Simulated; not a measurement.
**Geometry relaxation, with input and output: C2F4O**

The run: geometry relaxation of C2F4O. Method and program: B3LYP5/Sapporo-DZP, RKS, sfX2C.

The geometry comes from this level: PBE0-D4/def2-TZVP. Figures and captions count atoms from 1; the log counts them from 0 in places.

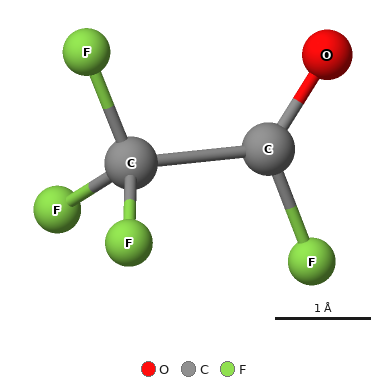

Fig. 1: The starting structure (ball-and-stick view, seen at a tilt). Bond lengths as drawn: C–C 1.54 Å, C–F 1.32 to 1.33 Å and C–O 1.17 Å.

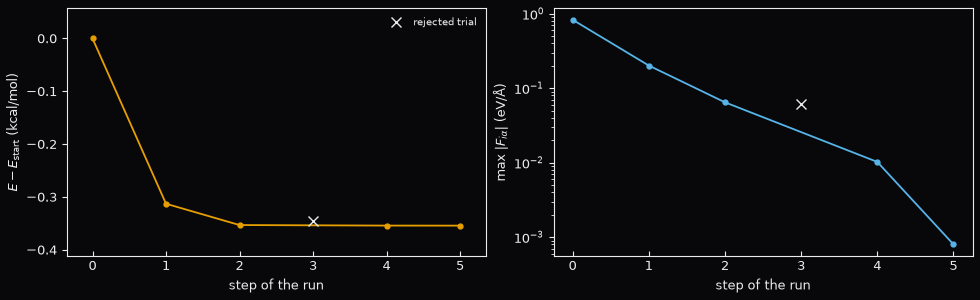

Fig. 2: Progress of the relaxation, step by step (the first geometry is step 0 here and step 1 in the log). Over 5 geometry steps the energy falls by 0.35 kcal/mol. Largest force component: 0.83 eV/Å at the start, 0.0008 eV/Å at the end. The line search rejected the trial step at point 3 (counted from 0) and went back. The largest move after the best rigid fit is that of F3, 0.011 Å. By element the largest moves are F 0.011 Å, O 0.010 Å, C 0.002 Å. Distances before and after: C2–F3 1.326 → 1.338 Å, C4–F7 1.318 → 1.329 Å, O1–C2 1.172 → 1.181 Å. (Atoms are counted from 1 in the order of the input.)

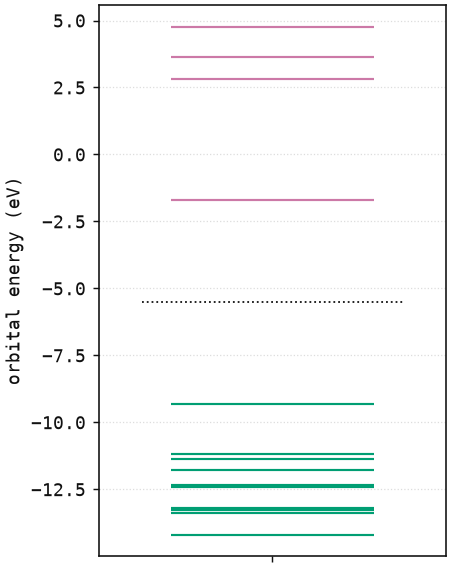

Fig. 3: Orbital energies near the frontier; the dotted line parts filled from empty levels, and levels within 0.02 eV of each other stand side by side. Highest filled −9.32 eV, lowest empty −1.69 eV, 7.63 eV apart.

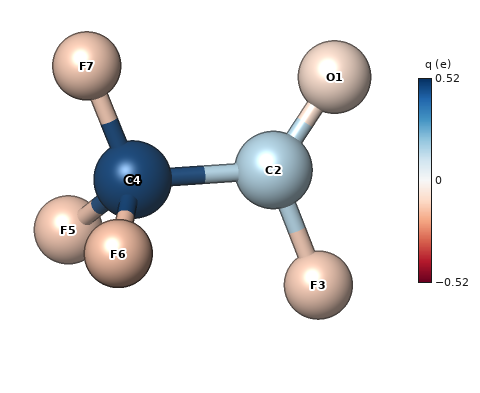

Fig. 4: Mulliken charges, as the colour of each atom (ball-and-stick view, seen at a tilt; atoms are numbered from 1 in the order of the input). By element: O −0.09, C +0.16 to +0.49 and F −0.15 to −0.13 e.

These pictures come from the run below.

Input:
```yaml
crystal:
  periodic: [false, false, false]
  atoms:
    - {symbol: O, position_ang: [1.061180, -1.396170, 0.701140]}
    - {symbol: C, position_ang: [0.088980, -0.798110, 0.435150]}
    - {symbol: F, position_ang: [-1.136840, -1.201010, 0.739860]}
    - {symbol: C, position_ang: [0.018150, 0.551850, -0.306440]}
    - {symbol: F, position_ang: [-0.697880, 0.418270, -1.418740]}
    - {symbol: F, position_ang: [-0.564330, 1.461580, 0.468830]}
    - {symbol: F, position_ang: [1.230750, 0.963590, -0.619810]}
basis:
  gaussian:
    orbitals: Sapporo-DZP.json
hamiltonian:
  xc: {name: B3LYP5}
  pseudopotentials: {relativity: scalar}
relax:
  max_displacement: 0.05
output: {orbitals: {seedname: orbitals}}
```

Command:
```bash
dft run run.yaml --threads 1 --pin off --max-ram 3480MiB --events-out events.jsonl --progress --plain --runs-dir runs
```

Output:
```
The last accepted step is kept in runs//last_step.txt (removed where the run ends without a failure and the disk answers)
Functional definition: B3LYP5
  name "B3LYP5"
  parameter a0 = 0.2
  parameter ax = 0.72
  parameter ac = 0.81
  exchange = (1 - a0 - ax)*slater_x + ax*b88_x + a0*exact_x
  correlation = (1 - ac)*vwn5_c + ac*lyp_c
1157 factors; integrals over basis functions are off by at most 2.1e-4 eV
mean field evaluation 1: about -14988.0607 eV, gradient 5.7e1 eV
mean field evaluation 2: about -14972.6009 eV, gradient 1.1e2 eV
mean field evaluation 4: about -14993.0796 eV, gradient 5.8e0 eV
mean field evaluation 8: about -14993.2038 eV, gradient 1.1e-1 eV
mean field evaluation 16: about -14993.2039 eV, gradient 2.5e-5 eV
mean field -14993.20385517 eV, -550.9900789190 hartree, gradient 2.5e-5 eV, S^2 0.000000; 0 other end points of the search recorded, 0 dependent functions left out
the calculation of the forces begins
reference -14993.20398045 eV, -550.9900835227 hartree; 28, 28 occupied and 70, 70 virtual orbitals, 1157 factors
relax step   1: F+E_penalty+E_count = -14993.20385517 eV  Δ(F+E_penalty+E_count) = +0.000e0 eV  max|allowed force component| = 8.338e-1 eV/Å  Δτ_max = 0.0000 Å  (27 SCF iters, accepted)
these checks for a lower state are left out or cut short: starts, cluster_reference, orbital_swaps, neighbouring_geometries, increment
1157 factors; integrals over basis functions are off by at most 2.1e-4 eV
mean field -14993.21742218 eV, -550.9905774974 hartree, gradient 2.5e-5 eV, S^2 0.000000; 0 other end points of the search recorded, 0 dependent functions left out
the calculation of the forces begins
reference -14993.21754769 eV, -550.9905821097 hartree; 28, 28 occupied and 70, 70 virtual orbitals, 1157 factors
relax step   2: F+E_penalty+E_count = -14993.21742218 eV  Δ(F+E_penalty+E_count) = -1.357e-2 eV  max|allowed force component| = 2.022e-1 eV/Å  Δτ_max = 0.0086 Å  (31 SCF iters, accepted)
these checks for a lower state are left out or cut short: starts, cluster_reference, orbital_swaps, neighbouring_geometries, increment
1157 factors; integrals over basis functions are off by at most 2.1e-4 eV
mean field -14993.21917021 eV, -550.9906417361 hartree, gradient 1.5e-5 eV, S^2 0.000000; 0 other end points of the search recorded, 0 dependent functions left out
the calculation of the forces begins
reference -14993.21929577 eV, -550.9906463504 hartree; 28, 28 occupied and 70, 70 virtual orbitals, 1157 factors
relax step   3: F+E_penalty+E_count = -14993.21917021 eV  Δ(F+E_penalty+E_count) = -1.748e-3 eV  max|allowed force component| = 6.481e-2 eV/Å  Δτ_max = 0.0040 Å  (25 SCF iters, accepted)
these checks for a lower state are left out or cut short: starts, cluster_reference, orbital_swaps, neighbouring_geometries, increment
1157 factors; integrals over basis functions are off by at most 2.1e-4 eV
mean field evaluation 32: about -14993.2189 eV, gradient 4.6e-4 eV
mean field -14993.21886403 eV, -550.9906304844 hartree, gradient 2.6e-5 eV, S^2 0.000000; 0 other end points of the search recorded, 0 dependent functions left out
the calculation of the forces begins
reference -14993.21898958 eV, -550.9906350982 hartree; 28, 28 occupied and 70, 70 virtual orbitals, 1157 factors
relax step   4: F+E_penalty+E_count = -14993.21886403 eV  Δ(F+E_penalty+E_count) = +3.062e-4 eV  max|allowed force component| = 6.218e-2 eV/Å  Δτ_max = 0.0036 Å  (24 SCF iters, rejected (line search))
these checks for a lower state are left out or cut short: starts, cluster_reference, orbital_swaps, neighbouring_geometries, increment
1157 factors; integrals over basis functions are off by at most 2.1e-4 eV
mean field -14993.21921439 eV, -550.9906433600 hartree, gradient 1.7e-5 eV, S^2 0.000000; 0 other end points of the search recorded, 0 dependent functions left out
the calculation of the forces begins
reference -14993.21933995 eV, -550.9906479739 hartree; 28, 28 occupied and 70, 70 virtual orbitals, 1157 factors
relax step   5: F+E_penalty+E_count = -14993.21921439 eV  Δ(F+E_penalty+E_count) = -4.419e-5 eV  max|allowed force component| = 1.025e-2 eV/Å  Δτ_max = 0.0008 Å  (24 SCF iters, accepted)
these checks for a lower state are left out or cut short: starts, cluster_reference, orbital_swaps, neighbouring_geometries, increment
1157 factors; integrals over basis functions are off by at most 2.1e-4 eV
mean field -14993.21921763 eV, -550.9906434790 hartree, gradient 4.7e-5 eV, S^2 0.000000; 0 other end points of the search recorded, 0 dependent functions left out
the calculation of the forces begins
reference -14993.21934318 eV, -550.9906480927 hartree; 28, 28 occupied and 70, 70 virtual orbitals, 1157 factors
relax step   6: F+E_penalty+E_count = -14993.21921763 eV  Δ(F+E_penalty+E_count) = -3.240e-6 eV  max|allowed force component| = 8.002e-4 eV/Å  Δτ_max = 0.0004 Å  (20 SCF iters, accepted)
1157 factors; integrals over basis functions are off by at most 2.1e-4 eV
mean field -14993.21921763 eV, -550.9906434790 hartree, gradient 4.7e-5 eV, S^2 0.000000; 1 other end points of the search recorded, 0 dependent functions left out
the calculation of the forces begins
reference -14993.21934318 eV, -550.9906480927 hartree; 28, 28 occupied and 70, 70 virtual orbitals, 1157 factors
Total energy: -14993.21934318 eV, -550.9906480927 hartree
Relativity: scalar
Atom 0 at     1.069827    -1.400686     0.702581 Å, force    -0.000151    -0.000107     0.000036 eV/Å
Atom 1 at     0.090724    -0.797513     0.434721 Å, force    -0.000243    -0.000613    -0.000346 eV/Å
Atom 2 at    -1.146727    -1.204122     0.742711 Å, force     0.000212     0.000800    -0.000012 eV/Å
Atom 3 at     0.018118     0.551409    -0.306182 Å, force     0.000191    -0.000135     0.000332 eV/Å
Atom 4 at    -0.703199     0.417361    -1.426483 Å, force     0.000438    -0.000334     0.000225 eV/Å
Atom 5 at    -0.569140     1.467879     0.474008 Å, force     0.000093    -0.000234    -0.000038 eV/Å
Atom 6 at     1.240408     0.965671    -0.621366 Å, force    -0.000541     0.000623    -0.000197 eV/Å
Dipole moment:    -0.106644     0.082613    -0.038694 e Å
```

Trajectory as extended XYZ (Å, eV, eV/Å), 6 frames, from step=1 to step=6:
```
7
Properties=species:S:1:pos:R:3:forces:R:3 step=1 energy=-14993.20385
O     1.0612   -1.3962    0.7011    0.8338  -0.4932   0.2168
C     0.0890   -0.7981    0.4351   -0.2883   0.5981  -0.3116
F    -1.1368   -1.2010    0.7399   -0.5328  -0.1621   0.1255
C     0.0181    0.5518   -0.3064   -0.0024  -0.3532   0.1955
F    -0.6979    0.4183   -1.4187   -0.2855  -0.0637  -0.4181
F    -0.5643    1.4616    0.4688   -0.2343   0.3355   0.3042
F     1.2308    0.9636   -0.6198    0.5095   0.1387  -0.1123
7
Properties=species:S:1:pos:R:3:forces:R:3 step=2 energy=-14993.21742
O     1.0685   -1.4004    0.7029    0.0677  -0.0389   0.0166
C     0.0891   -0.7981    0.4351    0.1317   0.1168  -0.0732
F    -1.1430   -1.2032    0.7416   -0.2022  -0.0679   0.0513
C     0.0178    0.5523   -0.3067    0.0058  -0.1717   0.0946
F    -0.7014    0.4185   -1.4239   -0.1086  -0.0232  -0.1584
F    -0.5674    1.4662    0.4717   -0.0894   0.1276   0.1143
F     1.2365    0.9646   -0.6207    0.1950   0.0573  -0.0452
7
Properties=species:S:1:pos:R:3:forces:R:3 step=3 energy=-14993.21917
O     1.0699   -1.4005    0.7027   -0.0258   0.0103  -0.0043
C     0.0898   -0.7980    0.4350    0.0648   0.0178  -0.0141
F    -1.1463   -1.2049    0.7429   -0.0313  -0.0074   0.0065
C     0.0182    0.5518   -0.3064   -0.0094  -0.0296   0.0171
F    -0.7032    0.4178   -1.4265   -0.0031   0.0002  -0.0077
F    -0.5689    1.4682    0.4737   -0.0025   0.0067   0.0040
F     1.2404    0.9655   -0.6214    0.0074   0.0020  -0.0015
7
Properties=species:S:1:pos:R:3:forces:R:3 step=4 energy=-14993.21886 accepted=F
O     1.0696   -1.4037    0.7043   -0.0047   0.0622  -0.0337
C     0.0925   -0.7973    0.4345   -0.0050  -0.0399   0.0206
F    -1.1439   -1.2041    0.7425   -0.0571  -0.0053   0.0075
C     0.0162    0.5523   -0.3065    0.0580  -0.0222   0.0091
F    -0.7039    0.4193   -1.4275   -0.0051  -0.0093   0.0124
F    -0.5699    1.4698    0.4730   -0.0060  -0.0146   0.0014
F     1.2395    0.9639   -0.6203    0.0198   0.0291  -0.0172
7
Properties=species:S:1:pos:R:3:forces:R:3 step=5 energy=-14993.21921
O     1.0699   -1.4007    0.7027   -0.0053   0.0031  -0.0018
C     0.0906   -0.7977    0.4348    0.0103   0.0042  -0.0024
F    -1.1466   -1.2045    0.7428   -0.0050   0.0005   0.0002
C     0.0181    0.5515   -0.3063   -0.0018  -0.0063   0.0036
F    -0.7033    0.4177   -1.4266    0.0014  -0.0005   0.0017
F    -0.5691    1.4681    0.4739    0.0011  -0.0020  -0.0008
F     1.2405    0.9655   -0.6213   -0.0007   0.0011  -0.0004
7
Properties=species:S:1:pos:R:3:forces:R:3 step=6 energy=-14993.21922
O     1.0698   -1.4007    0.7026   -0.0002  -0.0001   0.0000
C     0.0907   -0.7975    0.4347   -0.0002  -0.0006  -0.0003
F    -1.1467   -1.2041    0.7427    0.0002   0.0008   0.0000
C     0.0181    0.5514   -0.3062    0.0002  -0.0001   0.0003
F    -0.7032    0.4174   -1.4265    0.0004  -0.0003   0.0002
F    -0.5691    1.4679    0.4740    0.0001  -0.0002   0.0000
F     1.2404    0.9657   -0.6214   -0.0005   0.0006  -0.0002
```

Key numbers:

| quantity | value |
| --- | --- |
| outcome | converged |
| total energy | −550.990648 hartree |
| basis functions | 98 |
| largest force | 0.001 eV/Å |
| SCF solution under orbital rotations | stable |
| HOMO | −9.32 eV |
| LUMO | −1.69 eV |
| dipole moment | 0.67 D |
| hardware | 1 thread of Arm Neoverse V2, 112 GiB of memory available, shared host |
| wall time | 33 s |
| peak memory | 0.23 GiB |
